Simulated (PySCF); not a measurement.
**Run report: Si₃H₈, geometry relaxation**

System: Si₃H₈, SMILES [SiH3][SiH2][SiH3].
Method: PBE0-D3(BJ)/def2-SVPD geometry optimisation, gas phase (PySCF 2.14.0).

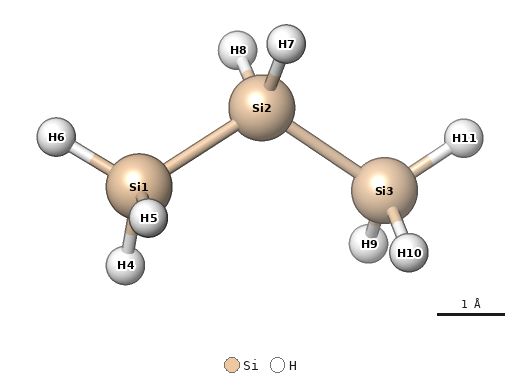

Fig. 1: The structure as given in the input (ball-and-stick view, seen at a tilt; atoms are numbered from 1 in the order of the input). Bond lengths as drawn: H–Si 1.46 to 1.47 Å and Si–Si 2.31 to 2.32 Å.

**Summary**

| quantity | value |
| --- | --- |
| outcome | converged |
| total energy | −872.632531 hartree |
| dipole moment | 0.10 D |
| point group | C2v |
| hardware | 1 CPU thread, shared host |
| wall time | 2.4 min |
| peak memory | 0.59 GiB |

**Input file**
```
{"job": {"xc": "PBE0", "basis": "def2-SVPD", "d3": "d3bj", "grid": 2, "kind": "geom"}, "charge": 0, "multiplicity": 1}
Si     1.538595    -0.867624    -0.920723
Si    -0.409114    -0.726328     0.322938
Si    -1.236284     1.406189     0.679282
H      1.517309     0.057186    -2.058450
H      2.717265    -0.515859    -0.124276
H      1.805763    -2.195681    -1.478153
H     -0.203911    -1.393189     1.620972
H     -1.454403    -1.552987    -0.306206
H     -1.685550     2.026543    -0.570290
H     -0.213537     2.295882     1.237447
H     -2.376134     1.465868     1.597458
```

The first line tells a small driver script what to run in PySCF; the rest is the geometry in Å.

Launch command:
```bash
OMP_NUM_THREADS=1 python <driver script> task.json out
```

**The program's output**
```
step   0  E = -872.62747926  max force = 0.011841
step   1  E = -872.63204771  max force = 0.001743
step   2  E = -872.63221549  max force = 0.000702
step   3  E = -872.63227080  max force = 0.000238
step   4  E = -872.63229902  max force = 0.000518
step   5  E = -872.63237120  max force = 0.000825
step   6  E = -872.63241797  max force = 0.000517
step   7  E = -872.63245614  max force = 0.000184
step   8  E = -872.63248591  max force = 0.000650
step   9  E = -872.63251328  max force = 0.000828
step  10  E = -872.63252735  max force = 0.000519
step  11  E = -872.63253072  max force = 0.000154
optimisation converged
```

**Trajectory as extended XYZ (Å, eV, eV/Å), 12 frames, from step=0 to step=11**
```
11
Properties=species:S:1:pos:R:3:forces:R:3 step=0 energy=-23745.40319
Si    1.5386   -0.8676   -0.9207    0.0963   0.1731  -0.0740
Si   -0.4091   -0.7263    0.3229   -0.1281  -0.2135   0.1039
Si   -1.2363    1.4062    0.6793    0.0974   0.1551  -0.0763
H     1.5173    0.0572   -2.0585   -0.1224   0.3978  -0.4224
H     2.7173   -0.5159   -0.1243    0.3783   0.1866   0.4362
H     1.8058   -2.1957   -1.4782   -0.0934  -0.6089  -0.1172
H    -0.2039   -1.3932    1.6210    0.1953  -0.1058   0.4668
H    -1.4544   -1.5530   -0.3062   -0.3490  -0.1536  -0.3557
H    -1.6856    2.0265   -0.5703   -0.1287   0.1289  -0.5749
H    -0.2135    2.2959    1.2374    0.4954   0.2540   0.2224
H    -2.3761    1.4659    1.5975   -0.4411  -0.2137   0.3914
11
Properties=species:S:1:pos:R:3:forces:R:3 step=1 energy=-23745.52750
Si    1.5062   -0.8153   -0.9373   -0.0385  -0.0896   0.0288
Si   -0.4647   -0.7914    0.3385    0.0335   0.0567  -0.0291
Si   -1.2017    1.4118    0.6639   -0.0530  -0.0704   0.0456
H     1.4131    0.1305   -2.0918   -0.0251  -0.0170   0.0084
H     2.6676   -0.4127   -0.0861   -0.0102  -0.0035  -0.0142
H     1.7300   -2.1996   -1.4578    0.0714   0.0347  -0.0207
H    -0.2112   -1.4450    1.6628    0.0077   0.0122  -0.0214
H    -1.5339   -1.5730   -0.3632    0.0171   0.0297   0.0026
H    -1.6288    2.0043   -0.6408    0.0011  -0.0085   0.0151
H    -0.1134    2.2611    1.2386   -0.0057  -0.0240   0.0040
H    -2.3634    1.4006    1.6062    0.0018   0.0798  -0.0191
11
Properties=species:S:1:pos:R:3:forces:R:3 step=2 energy=-23745.53207
Si    1.5053   -0.8228   -0.9376   -0.0235  -0.0361   0.0136
Si   -0.4655   -0.7922    0.3376    0.0193   0.0316  -0.0127
Si   -1.2067    1.4089    0.6691   -0.0171  -0.0358   0.0209
H     1.3991    0.1208   -2.0915   -0.0161  -0.0024  -0.0090
H     2.6632   -0.4062   -0.0901    0.0008   0.0074   0.0006
H     1.7576   -2.1992   -1.4640    0.0293   0.0120  -0.0019
H    -0.2110   -1.4449    1.6607    0.0041  -0.0056  -0.0004
H    -1.5339   -1.5711   -0.3650   -0.0051   0.0066  -0.0049
H    -1.6240    2.0033   -0.6368    0.0003  -0.0004  -0.0048
H    -0.1128    2.2487    1.2446    0.0080  -0.0060   0.0084
H    -2.3717    1.4262    1.6060    0.0000   0.0287  -0.0097
11
Properties=species:S:1:pos:R:3:forces:R:3 step=3 energy=-23745.53357
Si    1.5015   -0.8254   -0.9373   -0.0001   0.0122  -0.0050
Si   -0.4684   -0.7959    0.3374   -0.0055  -0.0113   0.0071
Si   -1.2064    1.4048    0.6724    0.0122   0.0069  -0.0008
H     1.3780    0.1124   -2.0949   -0.0056  -0.0045  -0.0064
H     2.6542   -0.3873   -0.0931   -0.0015   0.0118   0.0001
H     1.7826   -2.1960   -1.4622    0.0026  -0.0041   0.0091
H    -0.2133   -1.4496    1.6600   -0.0006  -0.0095  -0.0016
H    -1.5369   -1.5728   -0.3671   -0.0056   0.0025  -0.0009
H    -1.6102    2.0022   -0.6366    0.0046   0.0012  -0.0035
H    -0.1053    2.2328    1.2526    0.0026  -0.0014   0.0037
H    -2.3760    1.4461    1.6018   -0.0030  -0.0038  -0.0019
11
Properties=species:S:1:pos:R:3:forces:R:3 step=4 energy=-23745.53434
Si    1.4971   -0.8237   -0.9370    0.0082   0.0253  -0.0114
Si   -0.4720   -0.8008    0.3377   -0.0141  -0.0266   0.0139
Si   -1.2025    1.4017    0.6738    0.0195   0.0210  -0.0062
H     1.3593    0.1048   -2.1007   -0.0010  -0.0057  -0.0049
H     2.6443   -0.3641   -0.0966   -0.0024   0.0124  -0.0013
H     1.7989   -2.1927   -1.4541   -0.0056  -0.0090   0.0124
H    -0.2172   -1.4563    1.6595   -0.0012  -0.0092  -0.0030
H    -1.5408   -1.5759   -0.3685   -0.0047   0.0031   0.0002
H    -1.5935    2.0029   -0.6375    0.0058   0.0019  -0.0018
H    -0.0971    2.2195    1.2606   -0.0006   0.0005   0.0016
H    -2.3770    1.4559    1.5960   -0.0040  -0.0137   0.0005
11
Properties=species:S:1:pos:R:3:forces:R:3 step=5 energy=-23745.53631
Si    1.4824   -0.8146   -0.9371    0.0176   0.0362  -0.0210
Si   -0.4848   -0.8180    0.3385   -0.0222  -0.0424   0.0213
Si   -1.1864    1.3926    0.6778    0.0253   0.0367  -0.0094
H     1.2994    0.0743   -2.1256    0.0080  -0.0074  -0.0020
H     2.6084   -0.2792   -0.1125   -0.0032   0.0109  -0.0044
H     1.8482   -2.1811   -1.4174   -0.0163  -0.0155   0.0166
H    -0.2317   -1.4809    1.6570   -0.0004  -0.0061  -0.0047
H    -1.5546   -1.5862   -0.3736   -0.0026   0.0063   0.0002
H    -1.5328    2.0084   -0.6395    0.0063   0.0032   0.0018
H    -0.0706    2.1773    1.2906   -0.0068   0.0048  -0.0019
H    -2.3779    1.4789    1.5750   -0.0056  -0.0268   0.0035
11
Properties=species:S:1:pos:R:3:forces:R:3 step=6 energy=-23745.53758
Si    1.4715   -0.8062   -0.9387    0.0122   0.0219  -0.0187
Si   -0.4946   -0.8307    0.3382   -0.0125  -0.0266   0.0150
Si   -1.1722    1.3870    0.6820    0.0163   0.0266  -0.0026
H     1.2565    0.0408   -2.1523    0.0094  -0.0070  -0.0011
H     2.5776   -0.2066   -0.1315   -0.0022   0.0070  -0.0051
H     1.8840   -2.1732   -1.3783   -0.0134  -0.0128   0.0146
H    -0.2432   -1.5007    1.6532    0.0015  -0.0031  -0.0042
H    -1.5658   -1.5917   -0.3792   -0.0021   0.0082  -0.0013
H    -1.4817    2.0174   -0.6378    0.0039   0.0032   0.0031
H    -0.0536    2.1470    1.3203   -0.0081   0.0056  -0.0020
H    -2.3787    1.4881    1.5573   -0.0050  -0.0230   0.0023
11
Properties=species:S:1:pos:R:3:forces:R:3 step=7 energy=-23745.53862
Si    1.4647   -0.8005   -0.9429    0.0004  -0.0038  -0.0071
Si   -0.5009   -0.8373    0.3359    0.0066   0.0069  -0.0002
Si   -1.1615    1.3852    0.6880   -0.0003   0.0028   0.0070
H     1.2292    0.0009   -2.1831    0.0053  -0.0057  -0.0014
H     2.5534   -0.1455   -0.1554    0.0001   0.0020  -0.0040
H     1.9104   -2.1717   -1.3354   -0.0040  -0.0047   0.0084
H    -0.2510   -1.5147    1.6471    0.0032  -0.0018  -0.0024
H    -1.5741   -1.5901   -0.3866   -0.0031   0.0077  -0.0022
H    -1.4407    2.0317   -0.6306    0.0000   0.0023   0.0025
H    -0.0472    2.1281    1.3532   -0.0060   0.0038   0.0001
H    -2.3828    1.4853    1.5430   -0.0024  -0.0095  -0.0007
11
Properties=species:S:1:pos:R:3:forces:R:3 step=8 energy=-23745.53943
Si    1.4639   -0.8006   -0.9488   -0.0087  -0.0213   0.0061
Si   -0.5015   -0.8352    0.3315    0.0211   0.0334  -0.0136
Si   -1.1578    1.3875    0.6956   -0.0124  -0.0169   0.0113
H     1.2213   -0.0381   -2.2116   -0.0005  -0.0042  -0.0023
H     2.5432   -0.1096   -0.1793    0.0020  -0.0015  -0.0022
H     1.9245   -2.1785   -1.2989    0.0045   0.0027   0.0016
H    -0.2527   -1.5192    1.6394    0.0031  -0.0023  -0.0005
H    -1.5772   -1.5808   -0.3946   -0.0039   0.0046  -0.0015
H    -1.4199    2.0489   -0.6190   -0.0028   0.0011   0.0012
H    -0.0533    2.1235    1.3835   -0.0026   0.0009   0.0026
H    -2.3909    1.4736    1.5355    0.0003   0.0035  -0.0027
11
Properties=species:S:1:pos:R:3:forces:R:3 step=9 energy=-23745.54017
Si    1.4673   -0.8056   -0.9567   -0.0117  -0.0247   0.0148
Si   -0.4980   -0.8263    0.3247    0.0249   0.0426  -0.0195
Si   -1.1594    1.3924    0.7059   -0.0160  -0.0251   0.0091
H     1.2231   -0.0831   -2.2421   -0.0051  -0.0024  -0.0027
H     2.5419   -0.0861   -0.2070    0.0028  -0.0033  -0.0005
H     1.9347   -2.1918   -1.2626    0.0086   0.0065  -0.0038
H    -0.2504   -1.5175    1.6290    0.0009  -0.0031   0.0008
H    -1.5771   -1.5642   -0.4043   -0.0033   0.0000   0.0004
H    -1.4101    2.0705   -0.6024   -0.0038   0.0000  -0.0002
H    -0.0687    2.1261    1.4173    0.0008  -0.0017   0.0041
H    -2.4038    1.4569    1.5312    0.0019   0.0112  -0.0027
11
Properties=species:S:1:pos:R:3:forces:R:3 step=10 energy=-23745.54055
Si    1.4715   -0.8116   -0.9619   -0.0062  -0.0128   0.0108
Si   -0.4935   -0.8168    0.3192    0.0148   0.0267  -0.0126
Si   -1.1636    1.3964    0.7135   -0.0093  -0.0151   0.0034
H     1.2273   -0.1129   -2.2604   -0.0048  -0.0009  -0.0017
H     2.5464   -0.0792   -0.2253    0.0017  -0.0024   0.0000
H     1.9402   -2.2027   -1.2427    0.0055   0.0043  -0.0038
H    -0.2470   -1.5131    1.6212   -0.0015  -0.0025   0.0012
H    -1.5749   -1.5508   -0.4107   -0.0012  -0.0028   0.0012
H    -1.4104    2.0854   -0.5899   -0.0023  -0.0004  -0.0003
H    -0.0824    2.1300    1.4394    0.0017  -0.0023   0.0029
H    -2.4140    1.4468    1.5306    0.0016   0.0082  -0.0012
11
Properties=species:S:1:pos:R:3:forces:R:3 step=11 energy=-23745.54065
Si    1.4732   -0.8143   -0.9633   -0.0007  -0.0025   0.0029
Si   -0.4914   -0.8129    0.3173    0.0042   0.0079  -0.0035
Si   -1.1659    1.3976    0.7160   -0.0025  -0.0032   0.0004
H     1.2281   -0.1211   -2.2646   -0.0021   0.0000  -0.0005
H     2.5496   -0.0801   -0.2304    0.0005  -0.0008  -0.0003
H     1.9420   -2.2062   -1.2395    0.0010   0.0012  -0.0013
H    -0.2459   -1.5108    1.6189   -0.0020  -0.0010   0.0007
H    -1.5733   -1.5468   -0.4124    0.0004  -0.0025   0.0007
H    -1.4125    2.0896   -0.5859   -0.0005   0.0000   0.0000
H    -0.0869    2.1307    1.4457    0.0010  -0.0012   0.0009
H    -2.4174    1.4456    1.5314    0.0007   0.0022  -0.0001
```

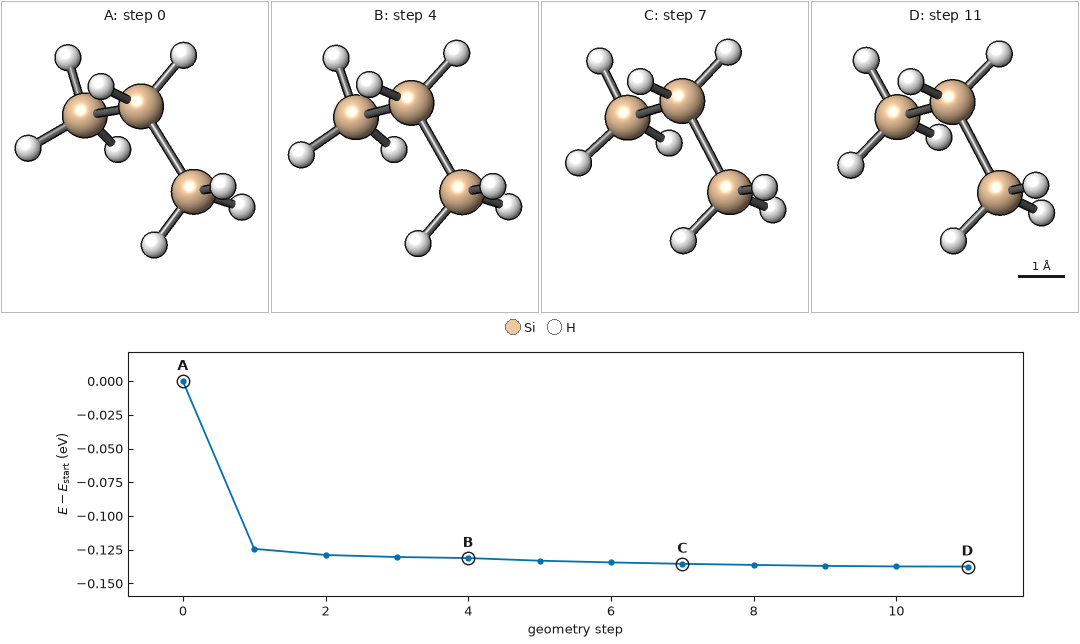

Fig. 2: Frames of the relaxation (ball-and-stick view, seen at a tilt) above the curves, on which the letters mark them (steps are counted from 0).

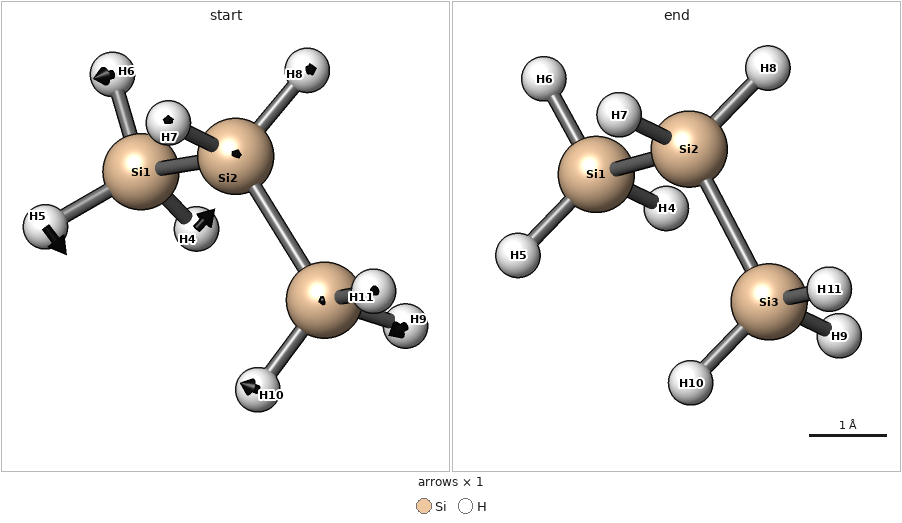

Fig. 3: Before (left) and after (right) the relaxation, at one scale (ball-and-stick view, seen at a tilt). The black arrows give the displacements, at true length. The atom that moves furthest after the best rigid fit is H5 (0.47 Å). By element the largest moves are H 0.47 Å, Si 0.11 Å. Distances before and after: Si2–Si3 2.315 → 2.345 Å, Si1–Si2 2.315 → 2.345 Å, Si1–H6 1.465 → 1.494 Å, Si1–H4 1.466 → 1.495 Å. Among the angles that change: Si1–Si2–Si3 116.1° → 109.5°, H7–Si2–H8 102.8° → 108.3°, Si2–Si1–H6 114.4° → 111.4°. Over 11 geometry steps the energy falls by 0.137 eV. The largest force component goes from 0.61 to 0.0079 eV/Å. (Atoms are counted from 1 in the order of the input.)

Hardware: one thread of Arm Neoverse N1. The machine was shared with other jobs.
